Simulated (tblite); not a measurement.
**Geometry relaxation of C₄H₁₂AlF₂N (part 1 of 3)**

The run: geometry relaxation of C₄H₁₂AlF₂N, SMILES C[N+](C)(C)[AlH2-][CH](F)F. Method and program: GFN2-xTB geometry optimisation, gas phase (tblite 0.8.0).

It belongs to a series of runs on one base structure; here: H on Al replaced by CHF2.

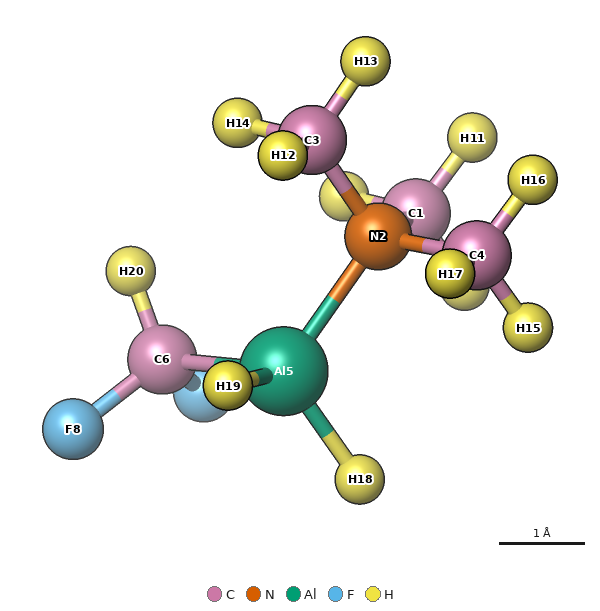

*The structure as given in the input (ball-and-stick view, seen at a tilt; atoms are numbered from 1 in the order of the input). Sticks mark near contacts.*

The input
```
{"job": {"kind": "relax", "xc": "GFN2-xTB", "basis": "xTB"}, "charge": 0, "multiplicity": 1}
C     -1.037900     0.058300     1.077600
N     -0.571100     0.281000    -0.311100
C     -0.036000     1.648200    -0.431600
C     -1.684700     0.088300    -1.255200
Al     0.846700    -1.003300    -0.706000
C      2.251100    -0.977200     0.695200
F      1.865900    -1.778000     1.746800
F      3.446800    -1.448200     0.174900
H     -1.427000    -0.978100     1.211100
H     -0.233800     0.220600     1.821100
H     -1.873900     0.764500     1.326700
H      0.322200     1.836900    -1.465700
H     -0.843500     2.403000    -0.206000
H      0.799500     1.831500     0.268700
H     -2.103900    -0.939700    -1.163500
H     -2.512600     0.799800    -1.030200
H     -1.349700     0.239600    -2.294200
H      0.222200    -2.473900    -0.801900
H      1.503600    -0.624600    -2.114000
H      2.410900     0.062000     1.067600
```

The first line tells a small driver script what to run in tblite; the rest is the geometry in Å.

Run on 1 CPU thread, shared host.

Run as:
```bash
OMP_NUM_THREADS=1 python <driver script> task.json out
```

Log
```
step      E/eV     max force
  0    -765.67386    2.708
  1    -765.87620    1.957
  2    -766.07148    0.593
  3    -766.11254    0.640
  4    -766.16590    0.501
  5    -766.18474    0.321
  6    -766.20490    0.253
  7    -766.21539    0.203
  8    -766.22227    0.263
  9    -766.22835    0.272
 10    -766.23863    0.371
 11    -766.25284    0.467
 12    -766.26726    0.317
 13    -766.27775    0.283
 14    -766.28477    0.215
 15    -766.29027    0.291
 16    -766.29730    0.260
 17    -766.30599    0.289
 18    -766.31741    0.366
 19    -766.33212    0.454
 20    -766.35141    0.565
 21    -766.37597    0.404
 22    -766.39195    0.730
 23    -766.39699    0.655
 24    -766.41274    0.258
 25    -766.41849    0.133
 26    -766.42429    0.140
 27    -766.42695    0.162
 28    -766.43155    0.157
 29    -766.43652    0.161
 30    -766.44208    0.146
 31    -766.44613    0.191
 32    -766.45006    0.200
 33    -766.45477    0.203
 34    -766.46042    0.213
 35    -766.46599    0.218
 36    -766.47012    0.197
 37    -766.47259    0.133
 38    -766.47425    0.119
 39    -766.47556    0.122
 40    -766.47701    0.110
 41    -766.47934    0.170
 42    -766.48314    0.223
 43    -766.48829    0.217
 44    -766.49376    0.216
 45    -766.49904    0.239
 46    -766.50343    0.238
 47    -766.50685    0.239
 48    -766.50933    0.142
 49    -766.51060    0.066
 50    -766.51101    0.052
 51    -766.51160    0.084
 52    -766.51224    0.096
 53    -766.51288    0.078
 54    -766.51355    0.053
 55    -766.51409    0.053
 56    -766.51450    0.060
 57    -766.51492    0.063
 58    -766.51544    0.057
 59    -766.51596    0.041
 60    -766.51634    0.039
 61    -766.51657    0.037
 62    -766.51677    0.039
 63    -766.51706    0.042
 64    -766.51756    0.050
 65    -766.51829    0.057
 66    -766.51914    0.059
 67    -766.51978    0.065
 68    -766.52018    0.053
 69    -766.52050    0.044
 70    -766.52101    0.049
 71    -766.52146    0.049
 72    -766.52194    0.047
 73    -766.52230    0.048
 74    -766.52266    0.044
 75    -766.52310    0.043
 76    -766.52359    0.043
 77    -766.52400    0.044
 78    -766.52431    0.039
 79    -766.52454    0.039
 80    -766.52473    0.032
 81    -766.52487    0.021
 82    -766.52497    0.019
 83    -766.52506    0.019
 84    -766.52516    0.019
 85    -766.52526    0.025
 86    -766.52539    0.024
 87    -766.52555    0.027
 88    -766.52577    0.050
 89    -766.52598    0.040
 90    -766.52630    0.050
 91    -766.52657    0.040
 92    -766.52681    0.039
 93    -766.52698    0.031
 94    -766.52728    0.045
 95    -766.52753    0.041
 96    -766.52772    0.028
 97    -766.52780    0.019
 98    -766.52786    0.019
 99    -766.52792    0.026
100    -766.52802    0.029
101    -766.52814    0.023
102    -766.52827    0.023
103    -766.52839    0.023
104    -766.52849    0.021
105    -766.52859    0.020
106    -766.52873    0.022
107    -766.52889    0.022
108    -766.52901    0.020
109    -766.52909    0.019
110    -766.52917    0.015
111    -766.52925    0.018
112    -766.52933    0.019
113    -766.52940    0.023
114    -766.52946    0.021
115    -766.52951    0.017
116    -766.52956    0.016
117    -766.52962    0.016
118    -766.52967    0.017
119    -766.52970    0.009
```

Trajectory as extended XYZ (Å, eV, eV/Å), 24 of the 120 frames kept, from step=0 to step=119
```
20
Properties=species:S:1:pos:R:3:forces:R:3 step=0 energy=-765.67386
C    -1.0379    0.0583    1.0776   -0.6510   0.1370   0.1640
N    -0.5711    0.2810   -0.3111   -0.5400   0.5600   0.5180
C    -0.0360    1.6482   -0.4316   -0.5630   0.6580  -0.1260
C    -1.6847    0.0883   -1.2552   -0.4610  -0.0220   0.2590
Al    0.8467   -1.0033   -0.7060    0.4140  -1.8830  -1.9010
C     2.2511   -0.9772    0.6952   -0.3470   0.6490  -0.4660
F     1.8659   -1.7780    1.7468    0.4500   0.0480   0.3430
F     3.4468   -1.4482    0.1749   -0.3320   0.2080   0.5490
H    -1.4270   -0.9781    1.2111    0.4050   0.5970  -0.2640
H    -0.2338    0.2206    1.8211   -0.2180  -0.1290  -0.5360
H    -1.8739    0.7645    1.3267    0.5410  -0.4440  -0.1980
H     0.3222    1.8369   -1.4657   -0.1390  -0.2740   0.5700
H    -0.8435    2.4030   -0.2060    0.6210  -0.5710  -0.1710
H     0.7995    1.8315    0.2687   -0.3500  -0.2890  -0.3120
H    -2.1039   -0.9397   -1.1635    0.5130   0.6030  -0.0430
H    -2.5126    0.7998   -1.0302    0.4490  -0.2920  -0.1750
H    -1.3497    0.2396   -2.2942    0.0080  -0.1050   0.5080
H     0.2222   -2.4739   -0.8019   -0.2790   0.5250   0.2620
H     1.5036   -0.6246   -2.1140   -0.3180   0.3900   0.3690
H     2.4109    0.0620    1.0676    0.7980  -0.3650   0.6480
20
Properties=species:S:1:pos:R:3:forces:R:3 step=5 energy=-766.18474
C    -1.0539    0.0737    1.0669   -0.0680  -0.0540   0.1130
N    -0.5806    0.2907   -0.2970   -0.0570   0.0270   0.0240
C    -0.0639    1.6474   -0.4284    0.0080   0.1990  -0.0330
C    -1.6847    0.1015   -1.2271   -0.1340  -0.0880  -0.1200
Al    0.8839   -1.1389   -0.8440   -0.0110   0.1720   0.2600
C     2.2112   -0.9247    0.6918    0.1970   0.1530   0.1570
F     1.9088   -1.7494    1.7580   -0.1620  -0.0410   0.1220
F     3.4120   -1.4287    0.2127   -0.0730  -0.0180  -0.2230
H    -1.3997   -0.9547    1.1767   -0.0080  -0.0200  -0.0820
H    -0.2380    0.2138    1.7736    0.0670   0.0490  -0.0240
H    -1.8745    0.7589    1.3286    0.1320  -0.1050  -0.0930
H     0.3101    1.8045   -1.4399   -0.0350  -0.0700  -0.0510
H    -0.8349    2.4038   -0.2115    0.0960  -0.1880  -0.0450
H     0.7718    1.7981    0.2517    0.0230  -0.0640   0.0900
H    -2.0608   -0.9190   -1.1519    0.0300  -0.0100   0.0910
H    -2.5102    0.8014   -1.0412    0.1100  -0.0520   0.0320
H    -1.3335    0.2356   -2.2483    0.1050   0.0560  -0.0370
H     0.1479   -2.4775   -0.7821   -0.2690  -0.1650  -0.0560
H     1.4800   -0.5638   -2.1306   -0.0320   0.1210  -0.2820
H     2.5040    0.0380    1.1523    0.0820   0.0980   0.1580
20
Properties=species:S:1:pos:R:3:forces:R:3 step=10 energy=-766.23863
C    -1.0476    0.0631    1.0648    0.0420  -0.0100  -0.0510
N    -0.5858    0.2939   -0.2969    0.2540  -0.2500  -0.1030
C    -0.0570    1.6433   -0.4318    0.0120  -0.0760   0.0040
C    -1.6801    0.0936   -1.2335    0.0530   0.0020   0.0200
Al    0.8787   -1.1250   -0.8274    0.0080   0.0730   0.0060
C     2.2231   -0.8815    0.7297   -0.1720   0.0850  -0.0020
F     1.8893   -1.7379    1.7739    0.0710   0.0850  -0.1100
F     3.3742   -1.4262    0.1684   -0.1660   0.0280   0.0090
H    -1.3954   -0.9648    1.1553    0.0470  -0.0560   0.0240
H    -0.2251    0.2187    1.7603    0.0230  -0.0600   0.0230
H    -1.8616    0.7432    1.3170   -0.1380   0.0700   0.0790
H     0.3059    1.7842   -1.4489    0.0670  -0.0060   0.0050
H    -0.8285    2.3841   -0.2190   -0.0770   0.1390   0.0150
H     0.7705    1.7788    0.2629    0.0400   0.0030  -0.0380
H    -2.0493   -0.9260   -1.1348    0.0200  -0.0190  -0.0660
H    -2.4960    0.7927   -1.0395   -0.1010   0.0500  -0.0310
H    -1.3102    0.2411   -2.2478   -0.0170  -0.0670   0.0080
H     0.0800   -2.4809   -0.7937    0.0540   0.2310   0.0020
H     1.4462   -0.5371   -2.1722   -0.1380  -0.0860   0.1640
H     2.5633    0.0533    1.2235    0.1160  -0.1350   0.0420
20
Properties=species:S:1:pos:R:3:forces:R:3 step=16 energy=-766.29730
C    -1.0337    0.0415    1.0555    0.0000  -0.0050   0.0030
N    -0.5657    0.2713   -0.3056   -0.1600   0.1670   0.0630
C    -0.0440    1.6246   -0.4379    0.0070  -0.0090   0.0030
C    -1.6627    0.0768   -1.2403    0.0200   0.0060   0.0030
Al    0.8851   -1.0730   -0.7838   -0.0620  -0.0510  -0.1160
C     2.1893   -0.7846    0.7826    0.0470  -0.0540   0.0910
F     1.8661   -1.7066    1.7654   -0.1030  -0.0690   0.0500
F     3.2293   -1.4102    0.0786   -0.1030  -0.0330  -0.2360
H    -1.3637   -0.9944    1.1433   -0.0030   0.0130   0.0120
H    -0.2082    0.1937    1.7512   -0.0440   0.0030   0.0070
H    -1.8592    0.7165    1.3104    0.0430  -0.0730   0.0160
H     0.3335    1.7586   -1.4517   -0.0050   0.0170   0.0160
H    -0.8200    2.3706   -0.2326    0.0650  -0.0060  -0.0170
H     0.7863    1.7586    0.2559   -0.0210   0.0220  -0.0110
H    -2.0285   -0.9442   -1.1495   -0.0140   0.0040  -0.0130
H    -2.4814    0.7802   -1.0501    0.0350  -0.0580  -0.0420
H    -1.2895    0.2146   -2.2535   -0.0080  -0.0080  -0.0140
H     0.0227   -2.3750   -0.7972    0.1160  -0.0130   0.1720
H     1.3476   -0.5387   -2.1611    0.1470   0.0430   0.0130
H     2.6918    0.0303    1.3307    0.0420   0.1050   0.0020
20
Properties=species:S:1:pos:R:3:forces:R:3 step=21 energy=-766.37597
C    -1.0384    0.0229    1.0623    0.0210  -0.0220  -0.0360
N    -0.5885    0.2922   -0.2964    0.2880  -0.2600  -0.1140
C    -0.0370    1.6299   -0.4399    0.0050   0.0180  -0.0090
C    -1.6570    0.0601   -1.2546    0.0540  -0.0040  -0.0470
Al    0.9333   -1.0277   -0.7609   -0.0180   0.1570   0.1450
C     2.1398   -0.6950    0.8726   -0.2350   0.0950  -0.2400
F     1.8082   -1.7027    1.7524    0.2460   0.1160   0.0090
F     2.9193   -1.3880   -0.1463   -0.1440  -0.0130   0.1180
H    -1.3156   -1.0279    1.1427   -0.1700  -0.0100  -0.1200
H    -0.2100    0.1531    1.7559    0.0140   0.2340   0.0050
H    -1.8781    0.6637    1.3431   -0.0160  -0.0270   0.0430
H     0.3769    1.7408   -1.4418   -0.1740  -0.0080  -0.1160
H    -0.7878    2.4023   -0.2537    0.0120   0.0380  -0.0090
H     0.8075    1.7550    0.2370   -0.0980  -0.0210   0.1970
H    -2.0036   -0.9714   -1.1900   -0.0430   0.0840   0.2470
H    -2.4842    0.7590   -1.1011   -0.0640  -0.0830  -0.0360
H    -1.2711    0.1645   -2.2669    0.1200   0.1900  -0.0090
H     0.0528   -2.2994   -0.6420    0.1230  -0.1440   0.0180
H     1.3746   -0.4983   -2.1462    0.0580   0.0030   0.0040
H     2.8539   -0.0225    1.3843    0.0210  -0.3430  -0.0500
20
Properties=species:S:1:pos:R:3:forces:R:3 step=26 energy=-766.42429
C    -1.0397    0.0220    1.0595   -0.0060   0.0280  -0.0310
N    -0.5819    0.2902   -0.2993    0.0140  -0.0050  -0.0070
C    -0.0377    1.6335   -0.4395   -0.0190  -0.0160   0.0140
C    -1.6502    0.0613   -1.2595    0.0220   0.0150   0.0230
Al    0.9365   -1.0180   -0.7584   -0.0520  -0.0290  -0.0480
C     2.1126   -0.6903    0.8633    0.0910  -0.0590   0.0890
F     1.8303   -1.6965    1.7541   -0.0050  -0.0280   0.0740
F     2.8594   -1.3965   -0.1739   -0.0760  -0.0450  -0.0220
H    -1.3330   -1.0266    1.1294    0.0050   0.0160  -0.0320
H    -0.2171    0.1805    1.7567   -0.0180   0.0320  -0.0260
H    -1.8824    0.6536    1.3503   -0.0500   0.0510  -0.0730
H     0.3566    1.7436   -1.4506   -0.0210   0.0060   0.0120
H    -0.7825    2.4119   -0.2561   -0.0850  -0.0170   0.0180
H     0.7922    1.7570    0.2577   -0.0310  -0.0030   0.0100
H    -2.0063   -0.9631   -1.1641    0.0420  -0.0070   0.0260
H    -2.4907    0.7461   -1.1140    0.0100   0.0370   0.0210
H    -1.2560    0.1833   -2.2681    0.0320   0.0070   0.0320
H     0.1023   -2.3260   -0.6001    0.0990  -0.0130  -0.0620
H     1.4153   -0.4888   -2.1391   -0.0640  -0.0050   0.0340
H     2.8670   -0.0665    1.3619    0.1140   0.0350  -0.0520
20
Properties=species:S:1:pos:R:3:forces:R:3 step=31 energy=-766.44613
C    -1.0490    0.0327    1.0491   -0.0150   0.0020   0.0170
N    -0.5767    0.2916   -0.3001    0.0170  -0.0020   0.0090
C    -0.0495    1.6369   -0.4347   -0.0130   0.0310   0.0030
C    -1.6414    0.0640   -1.2559    0.0210  -0.0200  -0.0230
Al    0.9384   -1.0154   -0.7480    0.0630   0.0140   0.0460
C     2.1234   -0.6941    0.8909   -0.0970  -0.0040  -0.0590
F     1.8493   -1.6941    1.7891    0.0700   0.0460   0.0780
F     2.7884   -1.4246   -0.1919    0.0800  -0.1570  -0.0730
H    -1.3341   -1.0186    1.1092   -0.0180   0.0210   0.0810
H    -0.2291    0.2055    1.7449   -0.0680   0.0030   0.0770
H    -1.9016    0.6668    1.3114    0.0030  -0.0210   0.0020
H     0.3414    1.7472   -1.4469    0.0200   0.0750   0.0320
H    -0.8157    2.3965   -0.2506    0.0160   0.0080   0.0070
H     0.7731    1.7568    0.2710   -0.0040   0.0920  -0.0220
H    -1.9848   -0.9632   -1.1451   -0.0400   0.0130  -0.0900
H    -2.4801    0.7538   -1.1090    0.0330  -0.0440  -0.0150
H    -1.2323    0.1904   -2.2566   -0.0590  -0.0470  -0.0580
H     0.1543   -2.3439   -0.6163   -0.0310  -0.0620  -0.0040
H     1.3859   -0.4806   -2.1303   -0.0280   0.0700  -0.0400
H     2.9351   -0.0971    1.3301    0.0500  -0.0180   0.0310
20
Properties=species:S:1:pos:R:3:forces:R:3 step=36 energy=-766.47012
C    -1.0673    0.0526    1.0478   -0.0020  -0.0170   0.0210
N    -0.5676    0.2961   -0.2969    0.0210  -0.0300  -0.0120
C    -0.0686    1.6562   -0.4248    0.0240   0.0100   0.0030
C    -1.6290    0.0640   -1.2599   -0.0130  -0.0240  -0.0290
Al    0.9540   -1.0345   -0.7483   -0.0100  -0.0470  -0.0450
C     2.1381   -0.7410    0.8879    0.1950  -0.0170  -0.0190
F     1.9092   -1.6808    1.8529    0.0370   0.0160  -0.0310
F     2.7829   -1.5255   -0.1965   -0.1330   0.0000   0.1150
H    -1.3536   -0.9954    1.1290   -0.0160  -0.0340   0.0150
H    -0.2757    0.2408    1.7709    0.0070   0.0240   0.0210
H    -1.9291    0.6872    1.2737   -0.0270  -0.0010   0.0250
H     0.3264    1.7940   -1.4304   -0.0120   0.0080  -0.0300
H    -0.8548    2.3929   -0.2353   -0.0090   0.0190  -0.0060
H     0.7487    1.8051    0.2794    0.0130   0.0140   0.0480
H    -1.9856   -0.9586   -1.1609    0.0110  -0.0550   0.0060
H    -2.4644    0.7537   -1.1063   -0.0290   0.0090  -0.0320
H    -1.2379    0.1856   -2.2679    0.0520   0.0100  -0.0170
H     0.2250   -2.4057   -0.6403   -0.0720   0.0860  -0.0190
H     1.3701   -0.4481   -2.1273   -0.0010   0.0300   0.0280
H     2.9739   -0.1278    1.2635   -0.0340  -0.0020  -0.0430
20
Properties=species:S:1:pos:R:3:forces:R:3 step=41 energy=-766.47934
C    -1.0737    0.0533    1.0492    0.0070   0.0080  -0.0080
N    -0.5625    0.2924   -0.2955   -0.0710   0.0700   0.0370
C    -0.0714    1.6602   -0.4206   -0.0200  -0.0300   0.0100
C    -1.6210    0.0559   -1.2665    0.0460   0.0120   0.0210
Al    0.9572   -1.0353   -0.7437   -0.0740   0.0480   0.0060
C     2.1664   -0.7450    0.8882   -0.1200   0.0260   0.0720
F     1.9367   -1.6665    1.8757    0.0240   0.0690   0.0030
F     2.7445   -1.5685   -0.1847    0.1250  -0.0820  -0.0800
H    -1.3572   -0.9962    1.1384    0.0120   0.0170  -0.0090
H    -0.2907    0.2548    1.7802   -0.0120  -0.0020  -0.0250
H    -1.9416    0.6864    1.2628    0.0080  -0.0310   0.0090
H     0.3215    1.8071   -1.4273   -0.0060  -0.0280   0.0320
H    -0.8673    2.3886   -0.2341    0.0120  -0.0040  -0.0010
H     0.7411    1.8204    0.2902   -0.0390  -0.0280  -0.0200
H    -1.9746   -0.9700   -1.1693    0.0310   0.0270   0.0030
H    -2.4582    0.7478   -1.1185    0.0220  -0.0570  -0.0350
H    -1.2214    0.1804   -2.2722    0.0300  -0.0090   0.0280
H     0.2046   -2.3916   -0.6619   -0.0620   0.0320   0.0090
H     1.3465   -0.4254   -2.1210    0.0650   0.0110   0.0280
H     3.0160   -0.1380    1.2408    0.0230  -0.0490  -0.0780
20
Properties=species:S:1:pos:R:3:forces:R:3 step=47 energy=-766.50685
C    -1.1092    0.0653    1.0637   -0.0310   0.0130   0.0120
N    -0.5794    0.3119   -0.2693    0.0640  -0.0450  -0.0150
C    -0.1035    1.6798   -0.3960   -0.0250   0.0630   0.0100
C    -1.5815    0.0359   -1.2831   -0.0280  -0.0190  -0.0180
Al    0.9356   -1.0092   -0.7254    0.0690  -0.0030   0.0500
C     2.2075   -0.7807    0.8731    0.1200  -0.1160  -0.1710
F     2.0440   -1.5840    1.9594   -0.0130   0.0710   0.0030
F     2.6491   -1.7454   -0.1822   -0.1110   0.0680   0.0280
H    -1.3598   -0.9917    1.1629    0.0340   0.0000  -0.0410
H    -0.3451    0.3042    1.8023   -0.0020  -0.0160   0.0140
H    -2.0029    0.6651    1.2607   -0.0200   0.0210  -0.0090
H     0.3004    1.8262   -1.3974    0.0270  -0.0330   0.0130
H    -0.9057    2.4040   -0.2284   -0.0450   0.0180   0.0210
H     0.6947    1.8519    0.3251    0.0230  -0.0020   0.0170
H    -1.9086   -0.9980   -1.1907    0.0140  -0.0230   0.0030
H    -2.4499    0.6952   -1.2029   -0.0040   0.0500   0.0430
H    -1.1270    0.1584   -2.2654    0.0170  -0.0250  -0.0050
H     0.1108   -2.3239   -0.6823   -0.0400  -0.0160  -0.0310
H     1.3863   -0.3368   -2.0596    0.0180  -0.0460   0.0320
H     3.1393   -0.2174    1.0460   -0.0690   0.0400   0.0420
20
Properties=species:S:1:pos:R:3:forces:R:3 step=52 energy=-766.51224
C    -1.1157    0.0687    1.0647   -0.0070  -0.0080   0.0080
N    -0.5789    0.3150   -0.2653    0.0260  -0.0160   0.0000
C    -0.1105    1.6860   -0.3892    0.0080   0.0090   0.0020
C    -1.5748    0.0323   -1.2845    0.0000  -0.0020   0.0040
Al    0.9311   -1.0068   -0.7176   -0.0290  -0.0440  -0.0300
C     2.2232   -0.7956    0.8507   -0.0060   0.0870   0.0400
F     2.0618   -1.5584    1.9692   -0.0100  -0.0010  -0.0130
F     2.6335   -1.7764   -0.1760    0.0090  -0.0310  -0.0030
H    -1.3571   -0.9899    1.1592    0.0010  -0.0240  -0.0140
H    -0.3571    0.3104    1.8081    0.0080  -0.0080   0.0160
H    -2.0130    0.6642    1.2573   -0.0240   0.0110  -0.0150
H     0.2993    1.8262   -1.3887    0.0170   0.0160  -0.0020
H    -0.9172    2.4062   -0.2238   -0.0160   0.0060   0.0030
H     0.6864    1.8583    0.3338    0.0050   0.0130   0.0190
H    -1.8973   -1.0034   -1.1919    0.0000   0.0010   0.0100
H    -2.4438    0.6918   -1.2080    0.0000   0.0260   0.0150
H    -1.1114    0.1514   -2.2635   -0.0060  -0.0100  -0.0010
H     0.0884   -2.3151   -0.6965    0.0000  -0.0010  -0.0100
H     1.4005   -0.3351   -2.0426    0.0220  -0.0270   0.0010
H     3.1476   -0.2192    1.0149    0.0010   0.0040  -0.0320
```

Time and hardware: the GFN2-xTB geometry optimisation behind this (20 atoms in its input) took 1.6 s of wall time on one thread of Arm Neoverse N1, with a peak memory of 0.18 GiB. The machine was shared with other jobs.
